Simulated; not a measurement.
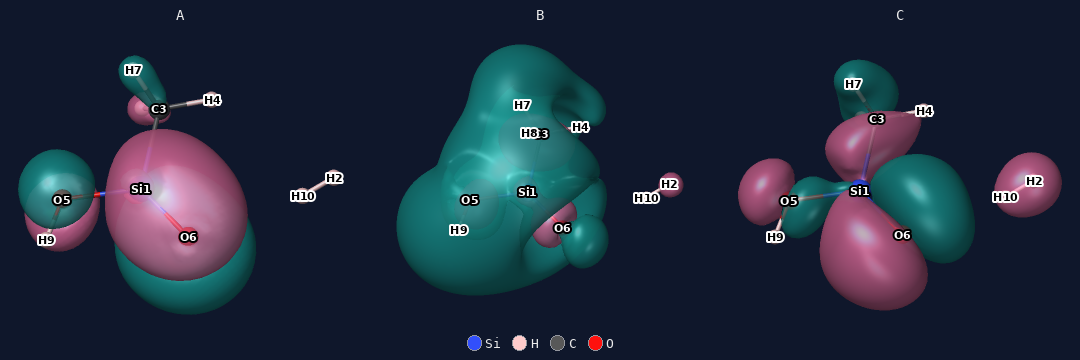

Figure 1: CH₄O₂Si···H₂. Three frontier orbitals at ±0.05 Å⁻³ᐟ² (teal and pink are the two phases), in no order.

The reactant side of a reaction path; geometry: PBE0-D4/def2-TZVP.

These are results of RKS PBE0-D4/def2-TZVPP, not measurements.

The calculation's input:

```
crystal:
  periodic: [false, false, false]
  atoms:
    - {symbol: Si, position_ang: [0.020606, -0.483083, 0.708009]}
    - {symbol: H, position_ang: [-2.171726, -0.035497, -2.559042]}
    - {symbol: C, position_ang: [0.889841, 0.869882, -0.186962]}
    - {symbol: H, position_ang: [0.384614, 1.079186, -1.128915]}
    - {symbol: O, position_ang: [0.822891, -0.727028, 2.098593]}
    - {symbol: O, position_ang: [-1.210650, -1.251196, 0.270332]}
    - {symbol: H, position_ang: [1.925932, 0.583667, -0.382584]}
    - {symbol: H, position_ang: [0.910023, 1.773002, 0.427416]}
    - {symbol: H, position_ang: [0.466632, -1.417028, 2.666099]}
    - {symbol: H, position_ang: [-2.038164, -0.391904, -1.912945]}
basis:
  gaussian: {orbitals: def2-TZVPP}
hamiltonian: {xc: pbe0, dispersion: d4}
output: {orbitals: {seedname: orbitals}}
```

Command:

```sh
dft run in.yaml --threads 4 --pin off --events-out ev --progress --plain --max-ram 9574MiB
```

Q: Which picture is the HOMO−1, the HOMO and the LUMO?

A: A is the HOMO−1 (−8.53 eV). By Hirshfeld shares it lies mainly on O6 (about 70 %) and Si1 (about 20 %). C is the HOMO (−8.08 eV). By Hirshfeld shares it lies mainly on O6 (about 75 %) and Si1 (about 15 %); largely a lone pair of O6. B is the LUMO (−0.37 eV). It lies mainly on Si1 (about 45 %), C3 (about 10 %), O5 (about 10 %), H9 (about 10 %) and O6 (about 10 %).

Q: What is the HOMO–LUMO gap?

A: 7.71 eV between the orbital energies.

Cost: the PBE0-D4/def2-TZVPP run behind this (10 atoms in its input) took 1.4 s of wall time on 4 threads of Arm Neoverse V2. The host was shared, and the program was a development build.
